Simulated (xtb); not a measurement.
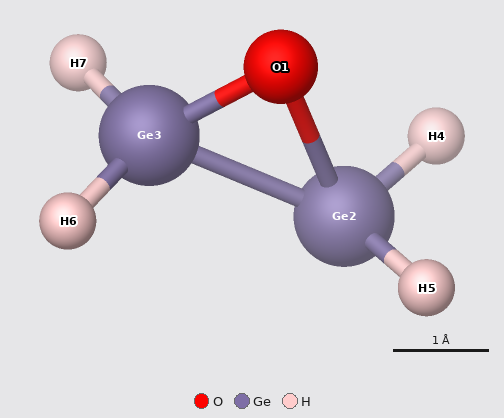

**Figure 1.** The structure (ball-and-stick view, seen at a tilt; atoms are numbered from 1 in the order of the input). Sticks mark near contacts. Bond lengths as drawn: Ge–Ge 2.32 Å, Ge–H 1.48 to 1.50 Å and Ge–O 1.73 to 2.21 Å.

**Run report: Ge$_{2}$H$_{4}$O, frequency calculation**

Ge$_{2}$H$_{4}$O, computed with GFN1-xTB (xtb 6.7.1 later snapshot).

The geometry was optimised with GFN1-xTB.

## Input file (coord)
```
$coord
     -1.416387524930     -1.241285502222      1.801362531038  o
     -0.897468731107      0.171983974602     -2.086314333371  ge
      1.476329637603      0.265865568474      1.587634506343  ge
     -1.415480456390     -2.284773370979     -3.418760223844  h
     -3.353111138275      1.591980876430     -2.268030397515  h
      1.794219366287      2.770130628828      2.793185287548  h
      3.811917744073     -1.273902175133      1.590884835277  h
$end
```

## File input.inp
```
$thermo
   temp=273.15,323.15,373.15,423.15
   sthr=1
$end
```

Run as:
```bash
xtb coord -u 0 --hess --gfn 1 --input input.inp > out.txt
```

## Output
```
* xtb version 6.7.1
   ID    Z sym.   atoms
    1    8 o      1
    2   32 ge     2, 3
    3    1 h      4-7

           -------------------------------------------------
          |                Calculation Setup                |
           -------------------------------------------------

          program call               : xtb coord -u 0 --hess --gfn 1 --input input.inp
          coordinate file            : coord
          omp threads                :                     1

           -------------------------------------------------
          |                 G F N 1 - x T B                 |
           -------------------------------------------------

      * Hamiltonian:
        H0-scaling (s, p, d)           1.850000    2.250000    2.000000
        zeta-weighting                 0.000000
      * Dispersion:
        s8                             2.400000
        a1                             0.630000
        a2                             5.000000
        s9                             0.000000
      * Repulsion:
        kExp                           1.500000
        rExp                           1.000000
      * Coulomb:
        alpha                          2.000000
        third order                    atomic
        anisotropic                    false
      * Halogen bond correction:
        rad-scale                      1.300000
        damping                        0.440000

          ...................................................
          :                      SETUP                      :
          :.................................................:
          :  # basis functions                  32          :
          :  # atomic orbitals                  30          :
          :  # shells                           16          :
          :  # electrons                        18          :
          :  # halogen bonds                     0          :
          :  max. iterations                   250          :
          :  Hamiltonian                  GFN1-xTB          :
          :  restarted?                      false          :
          :  GBSA solvation                  false          :
          :  PC potential                    false          :
          :  electronic temp.          300.0000000     K    :
          :  accuracy                    1.0000000          :
          :  -> integral cutoff          0.2500000E+02      :
          :  -> integral neglect         0.1000000E-07      :
          :  -> SCF convergence          0.1000000E-05 Eh   :
          :  -> wf. convergence          0.2000000E-04 e    :
          :  Broyden damping             0.4000000          :
          :  net charge                          0          :
          :  unpaired electrons                  0          :
          ...................................................

 iter      E             dE          RMSdq      gap      omega  full diag
   1    -10.0105397 -0.100105E+02  0.558E+00    3.64       0.0  T
   2     -9.9998034  0.107364E-01  0.427E+00    3.05       1.0  T
   3    -10.1445332 -0.144730E+00  0.264E+00    3.47       1.0  T
   4    -10.1592262 -0.146931E-01  0.132E+00    3.33       1.0  T
   5    -10.1951806 -0.359544E-01  0.520E-01    3.38       1.0  T
   6    -10.2034565 -0.827584E-02  0.584E-02    3.36       1.0  T
   7    -10.2034608 -0.435635E-05  0.312E-02    3.36       1.2  T
   8    -10.2034667 -0.591608E-05  0.509E-03    3.36       7.4  T
   9    -10.2034668 -0.835679E-07  0.171E-03    3.36      22.2  T
  10    -10.2034669 -0.516693E-07  0.846E-05    3.36     446.6  T
  11    -10.2034669 -0.366818E-11  0.476E-05    3.36     793.3  T

   *** convergence criteria satisfied after 11 iterations ***

         #    Occupation            Energy/Eh            Energy/eV
      -------------------------------------------------------------
         1        2.0000           -0.7104053             -19.3311
       ...           ...                  ...                  ...
         3        2.0000           -0.6135719             -16.6961
         4        2.0000           -0.5072450             -13.8028
         5        2.0000           -0.4951158             -13.4728
         6        2.0000           -0.4886214             -13.2961
         7        2.0000           -0.4782894             -13.0149
         8        2.0000           -0.4567540             -12.4289
         9        2.0000           -0.4179807             -11.3738 (HOMO)
        10                         -0.2946537              -8.0179 (LUMO)
        11                         -0.2554715              -6.9517
        12                         -0.2519947              -6.8571
        13                         -0.1874970              -5.1021
        14                         -0.1790367              -4.8718
       ...                                ...                  ...
        30                          0.7790091              21.1979
      -------------------------------------------------------------
                  HL-Gap            0.1233270 Eh            3.3559 eV
             Fermi-level           -0.3563172 Eh           -9.6959 eV

 SCC (total)                   0 d,  0 h,  0 min,  0.004 sec
 SCC setup                      ...        0 min,  0.000 sec (  1.137%)
 Dispersion                     ...        0 min,  0.000 sec (  0.532%)
 classical contributions        ...        0 min,  0.000 sec (  0.098%)
 integral evaluation            ...        0 min,  0.001 sec ( 23.563%)
 iterations                     ...        0 min,  0.002 sec ( 36.614%)
 molecular gradient             ...        0 min,  0.002 sec ( 35.731%)
 printout                       ...        0 min,  0.000 sec (  2.138%)

         :::::::::::::::::::::::::::::::::::::::::::::::::::::
         ::                     SUMMARY                     ::
         :::::::::::::::::::::::::::::::::::::::::::::::::::::
         :: total energy             -10.156280064200 Eh    ::
         :: gradient norm              0.000016353068 Eh/a0 ::
         :: HOMO-LUMO gap              3.355898739776 eV    ::
         ::.................................................::
         :: SCC energy               -10.203466866495 Eh    ::
         :: -> electrostatic           0.078853099588 Eh    ::
         :: repulsion energy           0.049000484858 Eh    ::
         :: dispersion energy         -0.001813682563 Eh    ::
         :: halogen bond corr.         0.000000000000 Eh    ::
         :: add. restraining           0.000000000000 Eh    ::
         :: total charge              -0.000000000000 e     ::
         :::::::::::::::::::::::::::::::::::::::::::::::::::::

           -------------------------------------------------
          |                Numerical Hessian                |
           -------------------------------------------------
step length          :   0.00500
SCC accuracy         :   0.30000
Hessian scale factor :   1.00000
frozen atoms in %    :   0.00000    0
RMS gradient         :   0.00002
estimated CPU  time      0.00 min

writing file <hessian>, containing the non-mass-weighted Hessian matrix in atomic units (Eₕ/Bohr²).

 projected vibrational frequencies (cm⁻¹)
eigval :       -0.00    -0.00    -0.00    -0.00     0.00     0.00
eigval :      142.64   206.45   302.15   410.36   491.39   518.65
eigval :      559.77   594.43   685.17   810.66   847.06  2043.90
eigval :     2047.86  2166.74  2199.73
           -------------------------------------------------
          |                Property Printout                |
           -------------------------------------------------

    * Orbital Energies and Occupations

         #    Occupation            Energy/Eh            Energy/eV
      -------------------------------------------------------------
         1        2.0000           -0.7104060             -19.3311
         2        2.0000           -0.6342946             -17.2600
         3        2.0000           -0.6135722             -16.6962
         4        2.0000           -0.5072454             -13.8028
         5        2.0000           -0.4951163             -13.4728
         6        2.0000           -0.4886221             -13.2961
         7        2.0000           -0.4782895             -13.0149
         8        2.0000           -0.4567545             -12.4289
         9        2.0000           -0.4179810             -11.3738 (HOMO)
        10                         -0.2946540              -8.0179 (LUMO)
        11                         -0.2554719              -6.9517
        12                         -0.2519951              -6.8571
        13                         -0.1874973              -5.1021
        14                         -0.1790372              -4.8718
        15                         -0.1320005              -3.5919
        16                         -0.1267722              -3.4496
        17                         -0.1115902              -3.0365
        18                         -0.0900475              -2.4503
        19                         -0.0790268              -2.1504
        20                         -0.0762951              -2.0761
       ...                                ...                  ...
        30                          0.7790089              21.1979
      -------------------------------------------------------------
                  HL-Gap            0.1233270 Eh            3.3559 eV
             Fermi-level           -0.3563175 Eh           -9.6959 eV

  Mulliken/CM5 charges         n(s)   n(p)   n(d)
     1     -0.52789 -0.57716   1.756  4.772  0.000
     2      0.25751  0.13823   1.533  1.920  0.290
     3      0.36759  0.26320   1.309  1.780  0.544
     4     -0.02631  0.03980   1.026  0.000  0.000
     5     -0.02627  0.03984   1.026  0.000  0.000
     6     -0.02230  0.04806   1.022  0.000  0.000
     7     -0.02233  0.04803   1.022  0.000  0.000

Wiberg/Mayer (AO) data.
largest (>0.10) Wiberg bond orders for each atom

 ---------------------------------------------------------------------------
     #   Z sym  total        # sym  WBO       # sym  WBO       # sym  WBO
 ---------------------------------------------------------------------------
     1   8      2.265 --     3      1.429     2      0.741
     2  32      3.488 --     3      0.893     4      0.877     5      0.877
                             1      0.741
     3  32      4.256 --     1      1.429     2      0.893     6      0.872
                             7      0.872
     4   1      1.003 --     2      0.877
     5   1      1.003 --     2      0.877
     6   1      1.002 --     3      0.872
     7   1      1.002 --     3      0.872
 ---------------------------------------------------------------------------

Topologies differ in total number of bonds
Writing topology from bond orders to xtbtopo.mol

 dipole moment from electron density (au)
     X       Y       Z
   1.3518   0.8540  -0.6030  total (Debye):    4.344

           -------------------------------------------------
          |               Frequency Printout                |
           -------------------------------------------------
 projected vibrational frequencies (cm⁻¹)
eigval :       -0.00    -0.00    -0.00    -0.00     0.00     0.00
eigval :      142.64   206.45   302.15   410.36   491.39   518.65
eigval :      559.77   594.43   685.17   810.66   847.06  2043.90
eigval :     2047.86  2166.74  2199.73
 reduced masses (amu)
    1:     11.14    2:      6.88    3:     15.82    4:     22.07    5:     10.18    6:     11.27
    7:      6.85    8:      1.06    9:     20.01   10:      1.06   11:      1.47   12:      1.02
   13:      1.16   14:      1.06   15:      4.14   16:      1.03   17:      1.03   18:      1.02
   19:      1.02   20:      1.03   21:      1.01
 IR intensities (km·mol⁻¹)
    1:      4.33    2:     10.58    3:      0.71    4:      0.12    5:      2.05    6:      4.35
    7:     28.01    8:      4.48    9:     83.23   10:      3.45   11:    282.62   12:      0.49
   13:    102.50   14:    214.95   15:    262.89   16:    275.02   17:    200.06   18:    819.70
Molecule has the following symmetry elements: (sigma)
It seems to be the Cs point group
   19:    512.00   20:    584.87   21:    171.25
 Raman intensities (Ä⁴*amu⁻¹)
    1:      0.00    2:      0.00    3:      0.00    4:      0.00    5:      0.00    6:      0.00
    7:      0.00    8:      0.00    9:      0.00   10:      0.00   11:      0.00   12:      0.00
   13:      0.00   14:      0.00   15:      0.00   16:      0.00   17:      0.00   18:      0.00
   19:      0.00   20:      0.00   21:      0.00
 output can be read by thermo (or use thermo option).
 writing <g98.out> molden fake output.
 recommended (thermochemical) frequency scaling factor: 1.0
           -------------------------------------------------
          |             Thermodynamic Functions             |
           -------------------------------------------------

cs  symmetry found (for desy threshold:  0.10E+00) used in thermo

          ...................................................
          :                      SETUP                      :
          :.................................................:
          :  # frequencies                          15      :
          :  # imaginary freq.                       0      :
          :  linear?                             false      :
          :  only rotor calc.                    false      :
          :  symmetry                               cs      :
          :  rotational number                       1      :
          :  scaling factor                  1.0000000      :
          :  rotor cutoff                    1.0000000 cm⁻¹ :
          :  imag. cutoff                  -20.0000000 cm⁻¹ :
          :.................................................:

    mode    ω/cm⁻¹     T·S(HO)/kcal·mol⁻¹    T·S(FR)/kcal·mol⁻¹   T·S(vib)
   ------------------------------------------------------------------------
       1    142.64    -1.45754 (100.00%)    -1.20567 (  0.00%)    -1.45754
       2    206.45    -1.15549 (100.00%)    -1.05031 (  0.00%)    -1.15549
   ------------------------------------------------------------------------

   temp. (K)  partition function   enthalpy   heat capacity  entropy
                                   cal/mol     cal/K/mol   cal/K/mol   J/K/mol
 273.15  VIB   5.45                 1537.456     12.637      9.000
         ROT  0.100E+06              814.207      2.981     25.866
         INT  0.547E+06             2351.663     15.618     34.866
         TR   0.570E+26             1357.012      4.968     40.781
         TOT                        3708.6752    20.5857    75.6465   316.5050

   temp. (K)  partition function   enthalpy   heat capacity  entropy
                                   cal/mol     cal/K/mol   cal/K/mol   J/K/mol
 323.15  VIB   9.24                 2216.487     14.456     11.278
         ROT  0.129E+06              963.248      2.981     26.367
         INT  0.119E+07             3179.734     17.437     37.645
         TR   0.734E+26             1605.413      4.968     41.616
         TOT                        4785.1471    22.4053    79.2612   331.6290

   temp. (K)  partition function   enthalpy   heat capacity  entropy
                                   cal/mol     cal/K/mol   cal/K/mol   J/K/mol
 373.15  VIB   15.8                 2977.249     15.925     13.465
         ROT  0.160E+06             1112.288      2.981     26.796
         INT  0.253E+07             4089.537     18.905     40.261
         TR   0.910E+26             1853.813      4.968     42.331
         TOT                        5943.3497    23.8735    82.5912   345.5615

   temp. (K)  partition function   enthalpy   heat capacity  entropy
                                   cal/mol     cal/K/mol   cal/K/mol   J/K/mol
 423.15  VIB   27.0                 3804.823     17.144     15.544
         ROT  0.193E+06             1261.328      2.981     27.171
         INT  0.523E+07             5066.151     20.125     42.715
         TR   0.110E+27             2102.214      4.968     42.955
         TOT                        7168.3648    25.0930    85.6704   358.4449

       T/K    H(0)-H(T)+PV         H(T)/Eh          T*S/Eh         G(T)/Eh
   ------------------------------------------------------------------------
    273.15    0.591015E-02    0.378660E-01    0.329283E-01    0.493763E-02
    323.15    0.762562E-02    0.395814E-01    0.408173E-01   -0.123591E-02
    373.15    0.947133E-02    0.414272E-01    0.491130E-01   -0.768589E-02
    423.15    0.114235E-01    0.433793E-01    0.577703E-01   -0.143910E-01 (used)
   ------------------------------------------------------------------------

         :::::::::::::::::::::::::::::::::::::::::::::::::::::
         ::                  THERMODYNAMIC                  ::
         :::::::::::::::::::::::::::::::::::::::::::::::::::::
         :: total free energy         -10.170671054390 Eh   ::
         ::.................................................::
         :: total energy              -10.156280064220 Eh   ::
         :: zero point energy           0.031955819663 Eh   ::
         :: G(RRHO) w/o ZPVE           -0.046346809833 Eh   ::
         :: G(RRHO) contrib.           -0.014390990170 Eh   ::
         :::::::::::::::::::::::::::::::::::::::::::::::::::::

           -------------------------------------------------
          | TOTAL ENERGY              -10.156280064220 Eh   |
          | TOTAL ENTHALPY            -10.112900728116 Eh   |
          | TOTAL FREE ENERGY         -10.170671054390 Eh   |
          | GRADIENT NORM               0.000016340387 Eh/α |
          | HOMO-LUMO GAP               3.355898178358 eV   |
           -------------------------------------------------

------------------------------------------------------------------------
------------------------------------------------------------------------
 total:
 *  cpu-time:     0 d,  0 h,  0 min,  0.154 sec
 * ratio c/w:     1.000 speedup
 SCF:
 *  cpu-time:     0 d,  0 h,  0 min,  0.004 sec
 * ratio c/w:     1.000 speedup
 analytical hessian:
 *  cpu-time:     0 d,  0 h,  0 min,  0.146 sec
 * ratio c/w:     1.000 speedup
```

## File vibspectrum
```
$vibrational spectrum
#  mode     symmetry     wave number   IR intensity    selection rules
#                         cm**(-1)      (km*mol⁻¹)        IR
     1                      -0.00         0.00000          -
     2                      -0.00         0.00000          -
     3                      -0.00         0.00000          -
     4                      -0.00         0.00000          -
     5                       0.00         0.00000          -
     6                       0.00         0.00000          -
     7        a            142.64        28.00603         YES
     8        a            206.45         4.47558         YES
     9        a            302.15        83.22995         YES
    10        a            410.36         3.44864         YES
    11        a            491.39       282.61798         YES
    12        a            518.65         0.49272         YES
    13        a            559.77       102.49787         YES
    14        a            594.43       214.95370         YES
    15        a            685.17       262.88746         YES
    16        a            810.66       275.02494         YES
    17        a            847.06       200.06158         YES
    18        a           2043.90       819.69819         YES
    19        a           2047.86       511.99902         YES
    20        a           2166.74       584.87143         YES
    21        a           2199.73       171.25443         YES
$end
```

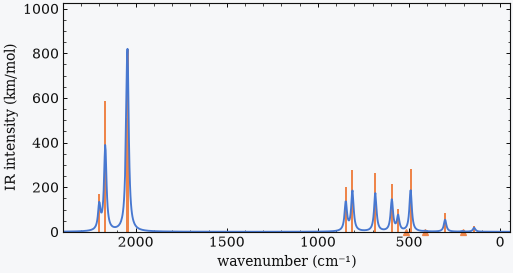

**Figure 2.** Harmonic infrared spectrum, unscaled: sticks (degenerate modes added up, dark ones marked on the axis) with a Lorentzian envelope of 16 cm⁻¹ full width, scaled to the tallest stick. 15 modes from 143 to 2200 cm⁻¹, none imaginary. The strongest line is at 2044 cm⁻¹ (820 km/mol). All modes, in cm⁻¹ (km/mol): 143 (28), 206 (4.5), 302 (83), 410 (3.4), 491 (283), 519 (0.5), 560 (102), 594 (215), 685 (263), 811 (275), 847 (200), 2044 (820), 2048 (512), 2167 (585), 2200 (171).

## Summary

```tsv
quantity	value
outcome	converged
electrons treated	18
total energy	−10.156280 hartree
dispersion energy	−0.001814 hartree
basis functions	32
HOMO	−11.37 eV
LUMO	−8.02 eV
zero-point energy	0.031956 hartree
dipole moment	4.34 D
wavenumbers, lowest and highest	143 and 2200 cm⁻¹
hardware	1 thread of Arm Neoverse V2, 112 GiB of memory available, shared host
peak memory	0.077 GiB
```
